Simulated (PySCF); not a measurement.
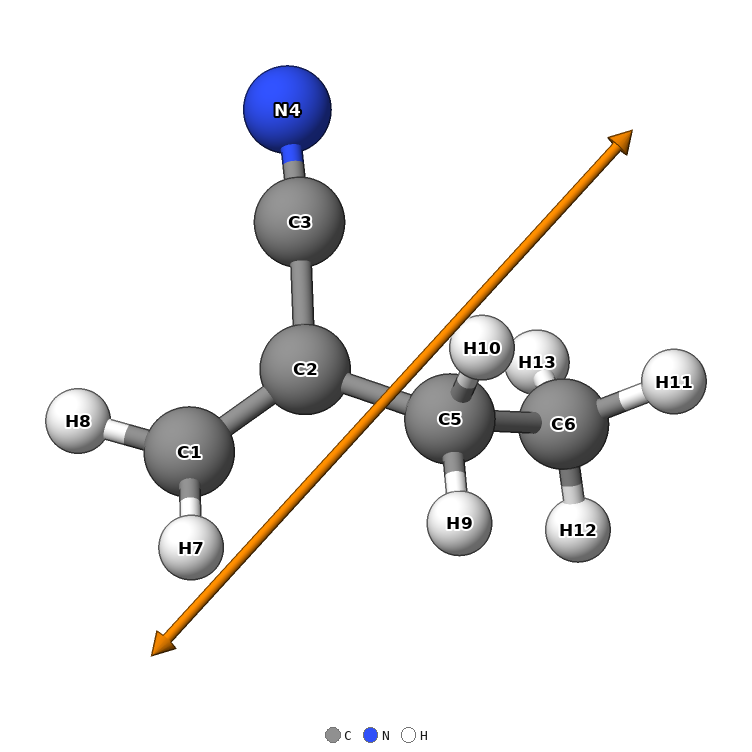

The double arrow shows the direction of the transition dipole to excited singlet state 1 (its length means nothing). Geometry: a frame of a GFN2-xTB molecular-dynamics simulation, not a minimum. Properties computed with TDDFT PBE0/def2-SVPD, vertical, gas phase, core orbitals frozen in the response (PySCF 2.14.0).

Where does the transition lie, and how strong is it?

Answer. 6.17 eV (201 nm), oscillator strength 0.22, mainly HOMO → LUMO (weight 0.87); transition dipole 3.05 D.

Cost: the TDDFT PBE0/def2-SVPD run behind this (13 atoms in its input) took 22 s on one thread of Intel Xeon Platinum 8488C, with a peak memory of 0.75 GiB. The host was shared, so the time is rough.
